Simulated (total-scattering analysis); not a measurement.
# Neighbours and bond angles in liquid Fe

The sample is liquid Fe at 2270 K, 432 atoms in a periodic box. The method: classical molecular dynamics, EAM Fe potential (Mendelev et al., Philos. Mag. 83, 3977 (2003)). The density is 6.80 g/cm³. All curves are averages over 5.2 ps.

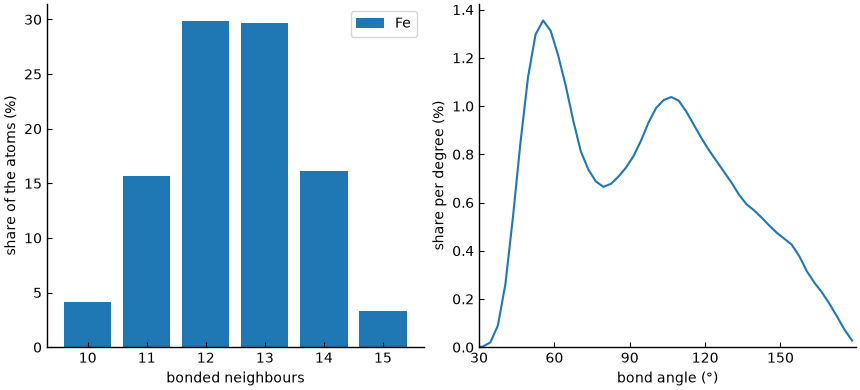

Two atoms count as bonded up to 3.46 Å for Fe–Fe, the first minimum of their pair function. Fe atoms have 12 or 13 neighbours about equally often (30 and 30 %; 12.49 on average). The angles between two bonds at an atom cluster around 56° and 106°. An angle near 60° belongs to three atoms that are all neighbours of one another, as in dense packings.

Values given without a source come from calculations.

The run (LAMMPS, dynamics of 29052 steps in all, Fe, 432 atoms) took 22 s on 1 thread of Arm Neoverse V1, shared host.
